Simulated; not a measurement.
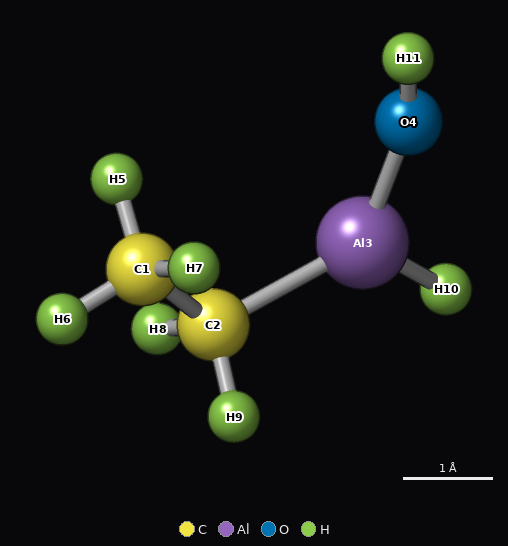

*The starting structure (ball-and-stick view, seen at a tilt; atoms are numbered from 1 in the order of the input). Sticks mark near contacts.*

Bond lengths as drawn: Al–C 1.98 Å, Al–H 1.60 Å, Al–O 1.67 Å, C–C 1.55 Å, C–H 1.09 Å and H–O 0.95 Å.

C2H7AlO (charge +1): geometry relaxation

- system: C2H7AlO, charge +1, multiplicity 2
- method: HF/3-21G, UHF

The geometry was optimised with HF/3-21G. Figures and captions count atoms from 1; the log counts them from 0 in places.

The input
```yaml
crystal:
  periodic: [false, false, false]
  atoms:
    - {symbol: C, position_ang: [-1.143241, 0.885734, 0.160913]}
    - {symbol: C, position_ang: [0.171811, 0.415042, 0.839325]}
    - {symbol: Al, position_ang: [1.218677, -0.939857, -0.163811]}
    - {symbol: O, position_ang: [0.722268, -1.545776, -1.633715]}
    - {symbol: H, position_ang: [-1.822989, 0.054263, 0.005460]}
    - {symbol: H, position_ang: [-1.657924, 1.623471, 0.768463]}
    - {symbol: H, position_ang: [-0.945430, 1.335403, -0.806687]}
    - {symbol: H, position_ang: [-0.058860, 0.014448, 1.827281]}
    - {symbol: H, position_ang: [0.809280, 1.280712, 1.023419]}
    - {symbol: H, position_ang: [2.597737, -1.516829, 0.398030]}
    - {symbol: H, position_ang: [0.173871, -1.663509, -2.398178]}
basis:
  gaussian: {orbitals: 3-21G.json}
total_charge: 1
magnetization: {spin_polarized: true, initial_magnetization: 1}
hamiltonian: {xc: hf}
relax: {}
```

Hardware: 1 thread of Arm Neoverse V2, 24 GiB of memory available, shared host.

Run as:
```bash
dft run molecule.yaml --threads 1 --pin off --max-ram 3480MiB --events-out events.jsonl --progress --plain --runs-dir runs
```

What the program printed
```
The last accepted step is kept in runs//last_step.txt (removed where the run ends without a failure and the disk answers)
Functional definition: HF
  name "HF"
  exchange = exact_x
  correlation = 0
673 factors; integrals over basis functions are off by at most 5.2e-4 eV
mean field evaluation 1: about -10718.5562 eV, gradient 3.9e1 eV
mean field evaluation 2: about -10718.7004 eV, gradient 3.9e1 eV
mean field evaluation 4: about -10724.8601 eV, gradient 3.5e0 eV
mean field evaluation 8: about -10725.0448 eV, gradient 2.7e-1 eV
mean field evaluation 16: about -10720.5640 eV, gradient 2.6e1 eV
mean field evaluation 32: about -10724.8553 eV, gradient 1.3e0 eV
mean field evaluation 64: about -10724.8362 eV, gradient 6.7e-1 eV
mean field -10725.04890936 eV, -394.1382777198 hartree, gradient 1.9e-5 eV, S^2 0.789085; 2 other end points of the search recorded, 0 dependent functions left out
the calculation of the forces begins
reference -10725.04890936 eV, -394.1382777198 hartree; 20, 19 occupied and 34, 35 virtual orbitals, 673 factors
relax step   1: F+E_penalty+E_count = -10725.04890936 eV  Δ(F+E_penalty+E_count) = +0.000e0 eV  max|allowed force component| = 4.008e0 eV/Å  Δτ_max = 0.0000 Å  (168 SCF iters, accepted)
these checks for a lower state are left out or cut short: starts, cluster_reference, orbital_swaps, neighbouring_geometries, increment
673 factors; integrals over basis functions are off by at most 5.1e-4 eV
mean field -10725.75594617 eV, -394.1642608434 hartree, gradient 1.2e-5 eV, S^2 0.771471; 0 other end points of the search recorded, 0 dependent functions left out
[... from here on the field's lines of each further geometry are left out, up to the last ...]
relax step   2: F+E_penalty+E_count = -10725.75594617 eV  Δ(F+E_penalty+E_count) = -7.070e-1 eV  max|allowed force component| = 1.772e0 eV/Å  Δτ_max = 0.1932 Å  (45 SCF iters, accepted)
relax step   3: F+E_penalty+E_count = -10725.98250453 eV  Δ(F+E_penalty+E_count) = -2.266e-1 eV  max|allowed force component| = 6.859e-1 eV/Å  Δτ_max = 0.0981 Å  (44 SCF iters, accepted)
relax step   4: F+E_penalty+E_count = -10726.05989023 eV  Δ(F+E_penalty+E_count) = -7.739e-2 eV  max|allowed force component| = 3.483e-1 eV/Å  Δτ_max = 0.1085 Å  (44 SCF iters, accepted)
relax step   5: F+E_penalty+E_count = -10726.06930631 eV  Δ(F+E_penalty+E_count) = -9.416e-3 eV  max|allowed force component| = 4.045e-1 eV/Å  Δτ_max = 0.0348 Å  (43 SCF iters, accepted)
relax step   6: F+E_penalty+E_count = -10726.09439432 eV  Δ(F+E_penalty+E_count) = -2.509e-2 eV  max|allowed force component| = 2.821e-1 eV/Å  Δτ_max = 0.0518 Å  (42 SCF iters, accepted)
relax step   7: F+E_penalty+E_count = -10726.10561517 eV  Δ(F+E_penalty+E_count) = -1.122e-2 eV  max|allowed force component| = 1.286e-1 eV/Å  Δτ_max = 0.2000 Å  (42 SCF iters, accepted)
relax step   8: F+E_penalty+E_count = -10726.10795534 eV  Δ(F+E_penalty+E_count) = -2.340e-3 eV  max|allowed force component| = 1.036e-1 eV/Å  Δτ_max = 0.0524 Å  (43 SCF iters, accepted)
relax step   9: F+E_penalty+E_count = -10726.10892122 eV  Δ(F+E_penalty+E_count) = -9.659e-4 eV  max|allowed force component| = 3.822e-2 eV/Å  Δτ_max = 0.0275 Å  (45 SCF iters, accepted)
relax step  10: F+E_penalty+E_count = -10726.10923472 eV  Δ(F+E_penalty+E_count) = -3.135e-4 eV  max|allowed force component| = 4.216e-2 eV/Å  Δτ_max = 0.0219 Å  (45 SCF iters, accepted)
relax step  11: F+E_penalty+E_count = -10726.10927277 eV  Δ(F+E_penalty+E_count) = -3.805e-5 eV  max|allowed force component| = 1.629e-2 eV/Å  Δτ_max = 0.0055 Å  (32 SCF iters, accepted)
the calculation of the forces begins
reference -10726.10928458 eV, -394.1772457903 hartree; 20, 19 occupied and 34, 35 virtual orbitals, 673 factors
relax step  12: F+E_penalty+E_count = -10726.10928458 eV  Δ(F+E_penalty+E_count) = -1.181e-5 eV  max|allowed force component| = 9.100e-3 eV/Å  Δτ_max = 0.0038 Å  (31 SCF iters, accepted)
```

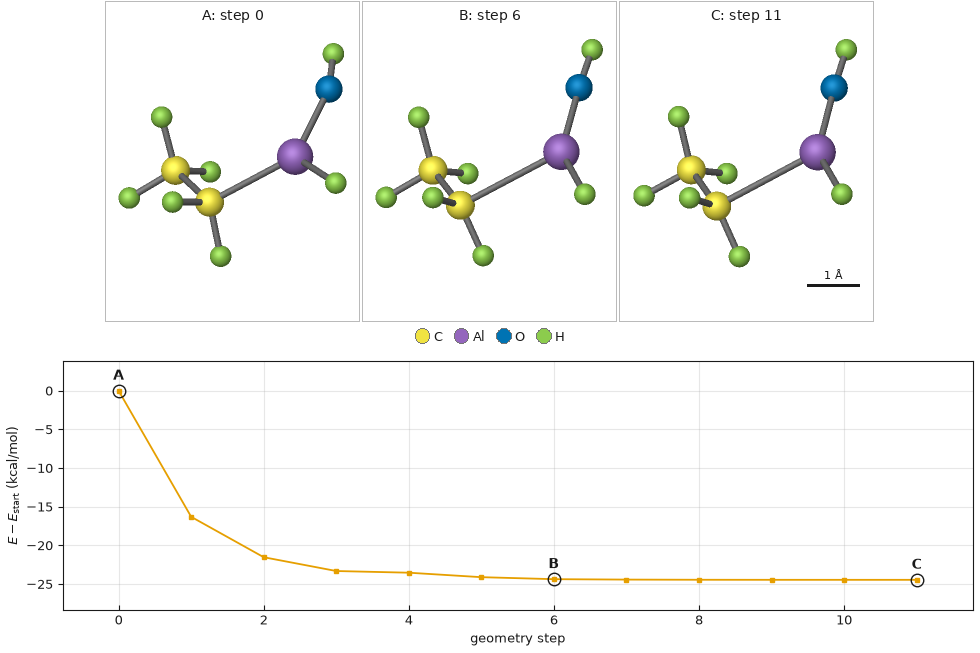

*Frames of the relaxation (ball-and-stick view, seen at a tilt) above the curves, on which the letters mark them (the first geometry is step 0 here and step 1 in the log).*

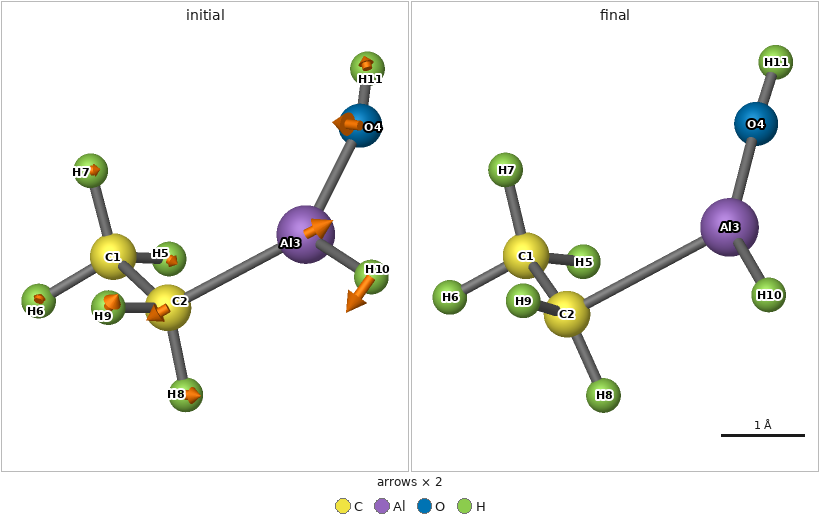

*Before (left) and after (right) the relaxation, at one scale (ball-and-stick view, seen at a tilt). The orange arrows give the displacements, magnified 2 times.*

The energy falls by 24.5 kcal/mol in 11 geometry steps. Largest force component: 4 eV/Å at the start, 0.0091 eV/Å at the end. H10 moves most after the best rigid fit: 0.27 Å. By element the largest moves are H 0.27 Å, O 0.22 Å, Al 0.19 Å, C 0.16 Å. Distances before and after: C2–Al3 1.984 → 2.330 Å, Al3–O4 1.666 → 1.613 Å, C1–C2 1.553 → 1.506 Å, Al3–H10 1.597 → 1.559 Å. Among the angles that change: O4–Al3–H10 115.9° → 145.4°, Al3–O4–H11 158.3° → 176.6°, C2–Al3–H10 121.6° → 104.8°. (Atoms are counted from 1 in the order of the input.)

```
673 factors; integrals over basis functions are off by at most 5.1e-4 eV
mean field -10726.10928458 eV, -394.1772457903 hartree, gradient 1.3e-5 eV, S^2 0.761457; 1 other end points of the search recorded, 0 dependent functions left out
the calculation of the forces begins
reference -10726.10928458 eV, -394.1772457903 hartree; 20, 19 occupied and 34, 35 virtual orbitals, 673 factors
Total energy: -10726.10928458 eV, -394.1772457903 hartree
Atom 0 at    -1.133139     0.854839     0.147413 Å, force    -0.001913    -0.002243    -0.002315 eV/Å
Atom 1 at     0.112342     0.526782     0.928795 Å, force     0.000477     0.003382     0.004952 eV/Å
Atom 2 at     1.307194    -1.078659    -0.264204 Å, force     0.006906    -0.008128    -0.009100 eV/Å
Atom 3 at     0.550604    -1.406377    -1.650580 Å, force    -0.007991    -0.001196    -0.003383 eV/Å
Atom 4 at    -1.791286     0.004348     0.034557 Å, force     0.000300     0.001683     0.000423 eV/Å
Atom 5 at    -1.677405     1.609533     0.719920 Å, force     0.000258     0.000400     0.001221 eV/Å
Atom 6 at    -0.917397     1.283008    -0.821598 Å, force     0.000600    -0.001058     0.000738 eV/Å
Atom 7 at     0.013495    -0.065560     1.828870 Å, force    -0.000206     0.000941    -0.001601 eV/Å
Atom 8 at     0.913913     1.253823     0.945921 Å, force    -0.001159    -0.000057    -0.000160 eV/Å
Atom 9 at     2.543069    -1.400245     0.629488 Å, force    -0.001919     0.003097     0.004133 eV/Å
Atom 10 at     0.143811    -1.638390    -2.478083 Å, force     0.004646     0.003180     0.005092 eV/Å
Dipole moment:     0.192145    -0.042742     0.142200 e Å
```

Trajectory as extended XYZ (Å, eV, eV/Å), 12 frames, from step=1 to step=12
```
11
Properties=species:S:1:pos:R:3:forces:R:3 step=1 energy=-10725.04891
C    -1.1432    0.8857    0.1609    0.4152  -1.3400  -1.6653
C     0.1718    0.4150    0.8393   -2.9924   4.0081   3.0773
Al    1.2187   -0.9399   -0.1638    1.1757  -2.6432  -2.8734
O     0.7223   -1.5458   -1.6337    0.0198   0.9443   1.4926
H    -1.8230    0.0543    0.0055   -0.0469   0.1323   0.1090
H    -1.6579    1.6235    0.7685    0.4052   0.0533   0.5219
H    -0.9454    1.3354   -0.8067   -0.0695   0.0986   0.1297
H    -0.0589    0.0144    1.8273    0.4657  -0.9791  -0.2813
H     0.8093    1.2807    1.0234    0.8158  -0.4643  -0.6066
H     2.5977   -1.5168    0.3980   -0.0957   0.3838   0.4964
H     0.1739   -1.6635   -2.3982   -0.0928  -0.1938  -0.4003
11
Properties=species:S:1:pos:R:3:forces:R:3 step=2 energy=-10725.75595
C    -1.1307    0.8397    0.1019    0.5865  -0.2212   0.2854
C     0.1408    0.4849    0.9157   -0.7297   1.2092   1.1225
Al    1.1931   -0.9449   -0.1992    1.2306  -1.7718  -1.4580
O     0.6486   -1.5064   -1.6506   -0.2269   0.7102   0.8663
H    -1.8137    0.0095   -0.0296    0.1310   0.0260   0.1063
H    -1.6167    1.5777    0.7408   -0.1849   0.1019  -0.0398
H    -0.9244    1.3079   -0.8528    0.0956  -0.0254   0.1386
H     0.0051   -0.0774    1.8590    0.0170   0.2672  -0.7043
H     0.9228    1.2620    1.0094   -0.5124  -0.5056  -0.2121
H     2.5517   -1.3942    0.5400   -0.5463   0.3687  -0.0048
H     0.0886   -1.6158   -2.4142    0.1396  -0.1591  -0.1001
11
Properties=species:S:1:pos:R:3:forces:R:3 step=3 energy=-10725.98250
C    -1.1118    0.8302    0.1073    0.4336   0.0753   0.5873
C     0.1272    0.5221    0.9595   -0.0382   0.1609   0.2219
Al    1.2349   -1.0111   -0.2583    0.6098  -0.6859  -0.4231
O     0.6116   -1.5045   -1.6871   -0.2732   0.5192   0.5199
H    -1.7628   -0.0237   -0.0200    0.0079   0.0460   0.0176
H    -1.6452    1.5762    0.7073   -0.1464  -0.0425  -0.2258
H    -0.8704    1.2792   -0.8464   -0.0216   0.0033   0.0446
H    -0.0008   -0.0705    1.8763    0.0190   0.3214  -0.5159
H     0.9226    1.2778    1.0215   -0.4624  -0.3834  -0.0680
H     2.5317   -1.3426    0.5984   -0.3487   0.1449  -0.1439
H     0.0282   -1.5900   -2.4381    0.2202  -0.1589  -0.0145
11
Properties=species:S:1:pos:R:3:forces:R:3 step=4 energy=-10726.05989
C    -1.1202    0.8420    0.1169    0.1806   0.0974   0.3483
C     0.1133    0.5217    0.9446   -0.1457  -0.0178  -0.1816
Al    1.3222   -1.0751   -0.2654    0.1230  -0.1611  -0.1202
O     0.6045   -1.4845   -1.6632   -0.3025   0.3258   0.1871
H    -1.7678   -0.0132   -0.0138   -0.0084  -0.0087  -0.0245
H    -1.6837    1.5900    0.6870    0.0397  -0.0911  -0.1008
H    -0.8775    1.2859   -0.8380   -0.0094  -0.0098  -0.0237
H    -0.0074   -0.0792    1.8379   -0.0059   0.0351  -0.0552
H     0.9079    1.2565    0.9909   -0.0530  -0.0342  -0.0103
H     2.5788   -1.3604    0.6199   -0.0695   0.0256  -0.0338
H    -0.0050   -1.5405   -2.3963    0.2511  -0.1612   0.0149
11
Properties=species:S:1:pos:R:3:forces:R:3 step=5 energy=-10726.06931
C    -1.1166    0.8410    0.1141    0.1720   0.1190   0.3835
C     0.1140    0.5277    0.9505   -0.1285  -0.0329  -0.2307
Al    1.3378   -1.0476   -0.2800   -0.0121  -0.2592  -0.1103
O     0.5818   -1.4710   -1.6524   -0.0203   0.3563   0.4045
H    -1.7547   -0.0200   -0.0265    0.0066   0.0013  -0.0289
H    -1.6925    1.5806    0.6839    0.0530  -0.1038  -0.1040
H    -0.8705    1.2937   -0.8357   -0.0121  -0.0192  -0.0266
H    -0.0068   -0.0813    1.8381   -0.0019   0.0411  -0.0608
H     0.9052    1.2658    1.0033   -0.0657  -0.0209   0.0021
H     2.5739   -1.3818    0.6175   -0.0486   0.0721  -0.0556
H    -0.0065   -1.5640   -2.3923    0.0576  -0.1538  -0.1731
11
Properties=species:S:1:pos:R:3:forces:R:3 step=6 energy=-10726.09439
C    -1.1215    0.8433    0.1243    0.0509   0.0498   0.1518
C     0.1149    0.5335    0.9364   -0.0539  -0.0175  -0.1853
Al    1.3436   -1.0631   -0.2689   -0.0838  -0.1146  -0.0834
O     0.5653   -1.4236   -1.6397    0.0206   0.1847   0.2821
H    -1.7539   -0.0234   -0.0106   -0.0108   0.0228  -0.0284
H    -1.7000    1.5802    0.6906    0.0487  -0.0654  -0.0337
H    -0.8888    1.2910   -0.8319   -0.0118  -0.0230  -0.0118
H     0.0086   -0.0767    1.8212   -0.0048  -0.0128   0.0619
H     0.9033    1.2719    0.9741    0.0183   0.0252   0.0223
H     2.5660   -1.4158    0.6316    0.0055   0.0444  -0.0156
H     0.0279   -1.5743   -2.4068    0.0212  -0.0935  -0.1600
11
Properties=species:S:1:pos:R:3:forces:R:3 step=7 energy=-10726.10562
C    -1.1476    0.8766    0.1579   -0.0184  -0.0317  -0.0806
C     0.1083    0.5161    0.9100   -0.1286   0.1143   0.0661
Al    1.3220   -1.0896   -0.2732    0.1040  -0.0015   0.1002
O     0.5769   -1.4371   -1.6598   -0.0249  -0.0149  -0.0204
H    -1.8232    0.0389    0.0376    0.0752   0.0147  -0.0158
H    -1.6753    1.6224    0.7563    0.0246   0.0158   0.0445
H    -0.9466    1.3323   -0.8036    0.0151  -0.0650   0.0362
H     0.0060   -0.0808    1.8070    0.0298  -0.0405  -0.0179
H     0.9072    1.2458    0.9392    0.0355  -0.0324  -0.0298
H     2.5630   -1.3954    0.6331   -0.1084   0.0330  -0.0702
H     0.1745   -1.6861   -2.4842   -0.0040   0.0080  -0.0123
11
Properties=species:S:1:pos:R:3:forces:R:3 step=8 energy=-10726.10795
C    -1.1380    0.8603    0.1498    0.0094  -0.0004  -0.0158
C     0.1077    0.5261    0.9269    0.0805  -0.0972  -0.0662
Al    1.3079   -1.0785   -0.2621    0.0276   0.0033   0.0167
O     0.5570   -1.4076   -1.6501   -0.0723  -0.0378  -0.1036
H    -1.7975    0.0107    0.0317    0.0042   0.0209   0.0327
H    -1.6771    1.6137    0.7289   -0.0236  -0.0040  -0.0351
H    -0.9221    1.2890   -0.8200   -0.0048   0.0132   0.0459
H     0.0170   -0.0765    1.8207   -0.0348   0.0334   0.0277
H     0.9212    1.2397    0.9347   -0.0315   0.0469   0.0266
H     2.5428   -1.3894    0.6358    0.0021  -0.0039   0.0035
H     0.1464   -1.6443   -2.4759    0.0432   0.0255   0.0674
11
Properties=species:S:1:pos:R:3:forces:R:3 step=9 energy=-10726.10892
C    -1.1286    0.8517    0.1445    0.0034  -0.0159  -0.0181
C     0.1138    0.5265    0.9315    0.0125   0.0382   0.0351
Al    1.3085   -1.0771   -0.2670   -0.0078  -0.0018  -0.0075
O     0.5495   -1.4060   -1.6517   -0.0144   0.0097   0.0238
H    -1.7810   -0.0026    0.0267   -0.0170   0.0144  -0.0011
H    -1.6789    1.6036    0.7154    0.0026  -0.0088  -0.0096
H    -0.9075    1.2808   -0.8231   -0.0157   0.0051   0.0065
H     0.0107   -0.0631    1.8330    0.0109  -0.0066  -0.0162
H     0.9119    1.2579    0.9531   -0.0028  -0.0248  -0.0040
H     2.5413   -1.3961    0.6297    0.0181  -0.0041   0.0087
H     0.1257   -1.6325   -2.4717    0.0101  -0.0055  -0.0176
11
Properties=species:S:1:pos:R:3:forces:R:3 step=10 energy=-10726.10923
C    -1.1330    0.8561    0.1478   -0.0117   0.0024  -0.0100
C     0.1125    0.5259    0.9280    0.0054   0.0092   0.0119
Al    1.3081   -1.0800   -0.2662    0.0170   0.0073   0.0167
O     0.5520   -1.4080   -1.6523   -0.0313  -0.0208  -0.0422
H    -1.7920    0.0065    0.0322    0.0094   0.0011  -0.0015
H    -1.6777    1.6086    0.7228    0.0013   0.0044   0.0066
H    -0.9179    1.2887   -0.8196    0.0026  -0.0093   0.0044
H     0.0132   -0.0676    1.8275    0.0013   0.0026  -0.0088
H     0.9141    1.2533    0.9470   -0.0091  -0.0110  -0.0027
H     2.5429   -1.3960    0.6314   -0.0045  -0.0003  -0.0032
H     0.1430   -1.6444   -2.4780    0.0195   0.0146   0.0286
11
Properties=species:S:1:pos:R:3:forces:R:3 step=11 energy=-10726.10927
C    -1.1331    0.8553    0.1473   -0.0035   0.0005  -0.0058
C     0.1122    0.5260    0.9283    0.0052   0.0002   0.0043
Al    1.3087   -1.0799   -0.2652    0.0074   0.0042   0.0037
O     0.5517   -1.4063   -1.6513   -0.0163  -0.0102  -0.0110
H    -1.7914    0.0051    0.0326    0.0031   0.0014   0.0018
H    -1.6776    1.6089    0.7209    0.0006   0.0008   0.0002
H    -0.9170    1.2851   -0.8210    0.0000  -0.0022   0.0037
H     0.0132   -0.0670    1.8279   -0.0005   0.0018  -0.0025
H     0.9144    1.2525    0.9458   -0.0048  -0.0016   0.0001
H     2.5435   -1.3971    0.6316   -0.0010  -0.0009  -0.0002
H     0.1407   -1.6396   -2.4765    0.0099   0.0060   0.0059
11
Properties=species:S:1:pos:R:3:forces:R:3 step=12 energy=-10726.10929
C    -1.1331    0.8548    0.1474   -0.0019  -0.0022  -0.0023
C     0.1123    0.5268    0.9288    0.0005   0.0034   0.0050
Al    1.3072   -1.0787   -0.2642    0.0069  -0.0081  -0.0091
O     0.5506   -1.4064   -1.6506   -0.0080  -0.0012  -0.0034
H    -1.7913    0.0043    0.0346    0.0003   0.0017   0.0004
H    -1.6774    1.6095    0.7199    0.0003   0.0004   0.0012
H    -0.9174    1.2830   -0.8216    0.0006  -0.0011   0.0007
H     0.0135   -0.0656    1.8289   -0.0002   0.0009  -0.0016
H     0.9139    1.2538    0.9459   -0.0012  -0.0001  -0.0002
H     2.5431   -1.4002    0.6295   -0.0019   0.0031   0.0041
H     0.1438   -1.6384   -2.4781    0.0046   0.0032   0.0051
```

Key numbers

```tsv
quantity	value
outcome	converged
total energy	−394.177246 hartree
basis functions	54
largest force	0.014 eV/Å
⟨S²⟩	0.761
SCF solution under orbital rotations	stable
wall time	11 s
peak memory	0.12 GiB
```
